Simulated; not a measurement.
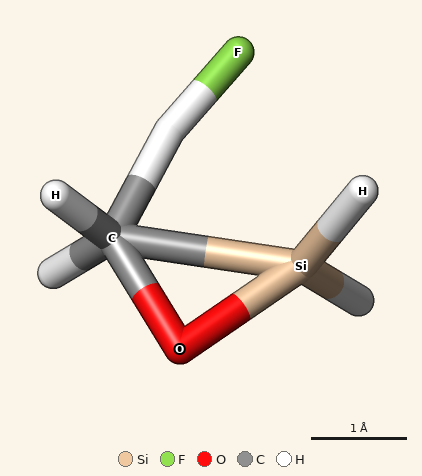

CH5FOSi, before the constrained relaxation. Style: stick. Shown at a tilt.

The reaction that was planned forms F2–H5, Si1–C4 and breaks Si1–F2, C4–H5 (atoms numbered from 1 in input order).

Level of theory: RKS PBE0-D4/def2-SVP.

The input:
```yaml
crystal:
  periodic: [false, false, false]
  atoms:
    - {symbol: Si, position_ang: [-0.935000, -0.597700, 0.283900]}
    - {symbol: F, position_ang: [-0.242100, 1.849200, 0.814300]}
    - {symbol: O, position_ang: [0.153200, -1.388100, -0.599900]}
    - {symbol: C, position_ang: [0.847700, -0.079100, -0.487100]}
    - {symbol: H, position_ang: [0.365400, 1.048700, 0.191400]}
    - {symbol: H, position_ang: [-0.906300, -0.834100, 1.705900]}
    - {symbol: H, position_ang: [-2.061500, -0.043900, -0.424900]}
    - {symbol: H, position_ang: [1.795700, -0.258000, 0.010500]}
    - {symbol: H, position_ang: [0.982700, 0.303000, -1.494100]}
basis:
  gaussian: {orbitals: def2-SVP}
hamiltonian: {xc: pbe0, dispersion: d4}
relax: {f_tol: 0.04, max_steps: 150, escape_saddle: false, constraints: [{distance: [1, 4]}, {distance: [0, 3]}, {distance: [0, 1]}, {distance: [3, 4]}]}
```

Launched with:
```bash
dft run in.yaml --threads 4 --pin off --events-out ev --progress --plain --max-ram 9574MiB
```

Question: Where does the constrained relaxation end?

Answer: Over 4 geometry steps the energy falls by 0.182 eV. Largest force component left free by the constraints: 1.2 eV/Å at the start, 0.037 eV/Å at the end. The largest move after the best rigid fit is that of F2, 0.11 Å. By element the largest moves are F 0.11 Å, H 0.09 Å, Si 0.05 Å, C 0.05 Å, O 0.04 Å. Among the contacts that change: Si1–O3 1.609 → 1.663 Å, Si1–H6 1.442 → 1.475 Å, C4–H8 1.086 → 1.100 Å, O3–C4 1.486 → 1.480 Å. Bond angles that change, for instance: Si1–C4–H5 73.5° → 67.5°, H6–Si1–H7 124.3° → 118.6°, C4–Si1–H6 113.8° → 118.8°. The run took 6 s on 4 threads of Arm Neoverse V1 (shared host).

Final geometry:

```xyz
9

Si   -0.9153   -0.5484    0.2916
F    -0.1475    1.8852    0.7786
O     0.1782   -1.4087   -0.6191
C     0.8737   -0.1069   -0.5122
H     0.3187    0.9729    0.1884
H    -0.9884   -0.8676    1.7295
H    -2.1358   -0.0807   -0.3913
H     1.8229   -0.2075    0.0339
H     0.9933    0.3617   -1.4996
```

After the run, drawn alike:

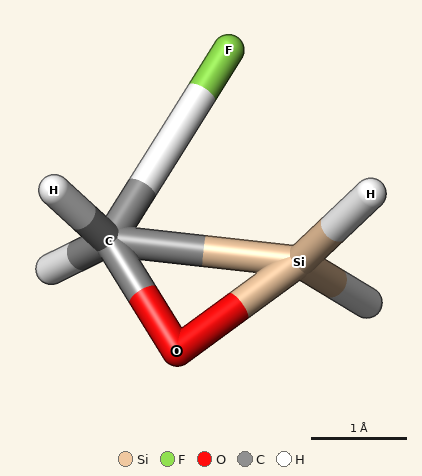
